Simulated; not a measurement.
## Single-point calculation, with input and output: Sb

Sb (2 atoms in the cell), computed with DFT, PBE, all-electron LAPW.

The structure was built on a prototype by a generator; it need not be a known phase. The run did not end well. Figures and captions count atoms from 1; the log counts them from 0 in places.

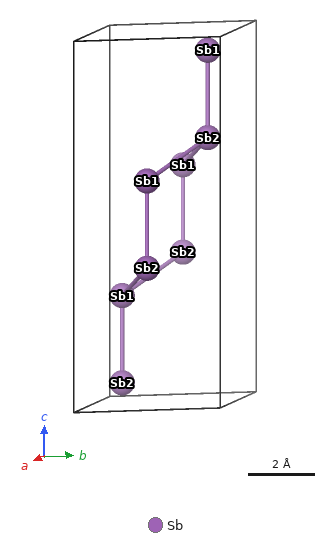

*The input geometry (ball-and-stick view of the cell 3 times as large as that of the calculation, set on its symmetry axes, seen slightly off an axis; atoms are numbered from 1 in the order of the input). An atom can appear more than once, as a periodic image.*

**Input file**
```yaml
crystal:
  lattice:
    - [0.0, 3.2710663102, 3.2710663102]
    - [3.2710663102, 0.0, 3.2710663102]
    - [3.2710663102, 3.2710663102, 0.0]
  atoms:
    - { symbol: Sb, position: [-0.1475, -0.1175, -0.1175] }
    - { symbol: Sb, position: [0.1475, 0.1175, 0.1175] }
  symmetry: { detect: false }
kpoints:
  mp_grid: { grid: [8, 8, 8] }
scf:
  occupations: { method: fermi_dirac, width: 0.05 }
hamiltonian:
  xc: pbe
  pseudopotentials: { kind: all_electron, lapw: { basis_error: 0.001 } }
output:
  forces: true
  stress: true
  eigenvalues: true
  populations: true
```

Run on 1 thread of Arm Neoverse V1, 112 GiB of memory available, shared host.

Command:
```bash
dft run input.yaml --threads 1 --pin off --max-ram 2048MiB --backend cpu --events-out ev --progress --plain --runs-dir out
```

**The program's output**
```
Sb: projections on atomic orbitals take those of the free atom 1s2 2s2 2p6 3s2 3p6 3d10 4s2 4p6 4d10 5s2 5p3, of charge +0.00 (hamiltonian.pseudopotentials.projection_atoms)
LAPW: plane waves up to 8.690 Å⁻¹, error target 1.0e-3 eV per atom; small_component_spin mean_spin; Sb in spheres of 1.331 Å, 23 of its electrons in bands, Dirac shells [] (how accurate: hamiltonian.pseudopotentials.lapw.basis_error, Limitations)
Engine: dft, aarch64-unknown-linux-gnu
Pseudopotentials: kind: all_electron
Pseudopotential: Sb, LAPW, valence charge 23, lapw/all_electron/scalar/gaussian/Sb, Koelling and Harmon's equation, gaussian nucleus
Functional definition: PBE
  parameter kappa = 0.804
  parameter beta = 0.06672455060314922
  exchange = pbe_x(kappa = kappa, mu = beta*pi^2/3)
  correlation = pbe_c(beta = beta)
Crystal: 2 atoms, lattice volume = 70.000 Å³
Basis set: ecut = 287.70659909864736 eV, 749 PW (Γ), exchange–correlation at level 2
Bands: 28, of which v1, the nominal top of the filled ones, is band 23 counted from 1 (22 counted from 0)
Symmetry: 1 space group operations
k-points: 260 of 512 (time reversal used)
Non-local potential: Sb, projectors of the file, none
Initial density: superposition of atomic densities (chi_scale 0.1, normalization cell)
Initial wavefunctions: plane waves of lowest kinetic energy (no species holds an atomic orbital)
Functional: x = pbe(κ = 0.804, μ = 0.2195149727645171), c = pbe(β = 0.06672455060314922)
iter 1 solved again at ethr=3.30e-4 eV; its pass at ethr=1.00e-1 eV (dr2=1.52e-1 eV) is discarded
SCF iter   1: F=—  HF=-352735.321528 eV  |F-HF|=—  |Δ(HF+E_count)|=         —  Δρ=1.35e-2  dr2=1.55e-1  ethr=3.30e-4  ⟨swp⟩=3.0  Hψ=48124  notcnv=0
preconditioner: auto → none  [insulator: Δε(μ)=0.155 eV  Ē_g=9.408 eV  σ=0.050 eV  W_gap=0.60  n_scr=14 (ndim 8)  ℏωp=14.0 eV  f_vac=0.157  D(μ)=0.85/eV (n_scr^D=0)  ε∞_Penn≈3.2]
SCF iter   2: F=—  HF=-352735.289552 eV  |F-HF|=—  |Δ(HF+E_count)|=   3.20e-2  Δρ=5.80e-3  dr2=2.45e-2  ethr=3.30e-4  ⟨swp⟩=2.0  Hψ=21321  notcnv=0
iter 3 solved again at ethr=1.56e-6 eV; its pass at ethr=5.32e-5 eV (dr2=7.18e-4 eV) is discarded
SCF iter   3: F=—  HF=-352735.285655 eV  |F-HF|=—  |Δ(HF+E_count)|=   3.90e-3  Δρ=7.85e-4  dr2=7.14e-4  ethr=1.56e-6  ⟨swp⟩=2.0  Hψ=35461  notcnv=0
SCF iter   4: F=—  HF=-352735.285397 eV  |F-HF|=—  |Δ(HF+E_count)|=         —  Δρ=2.39e-4  dr2=4.41e-5  ethr=1.55e-6  ⟨swp⟩=2.9  Hψ=20462  notcnv=0
the basis was enlarged: its passes take 101.4 KiB over the memory plan, 1 of 1 planned eigensolver slots
SCF iter   5: F=—  HF=-352735.285396 eV  |F-HF|=—  |Δ(HF+E_count)|=   1.76e-6  Δρ=5.47e-5  dr2=1.69e-6  ethr=9.59e-8  ⟨swp⟩=3.0  Hψ=20498  notcnv=0
```

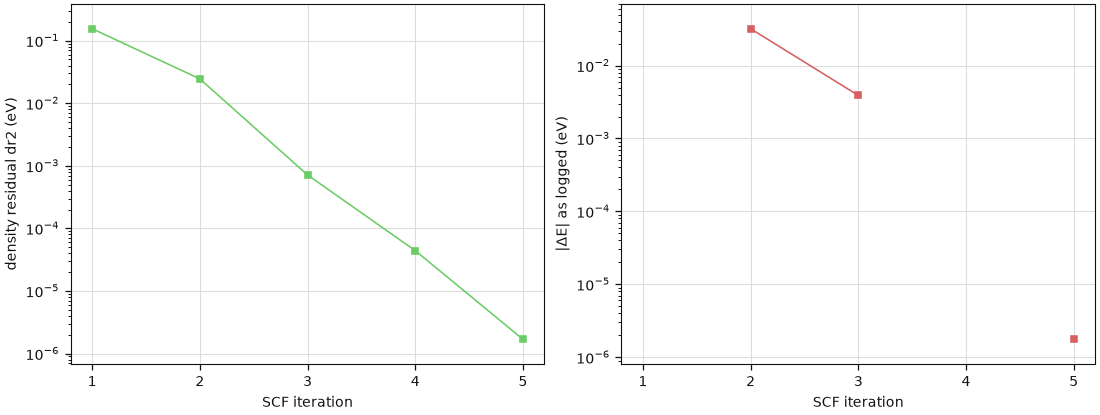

*Convergence of the self-consistent field: density residual dr2 and size of the energy change against the SCF iteration.*

The run ended after 5 iterations.

**Outcome**

```csv
quantity,value
outcome,stopped at the time limit
space group (tolerance 0.01 Å),R-3m (166)
wall time,2.6 min
peak memory,0.83 GiB
```

**What went wrong**

Settings chosen away from the usual ones: crystal.symmetry = {"detect": false}. The run was cut off by its time limit, so the output is incomplete.
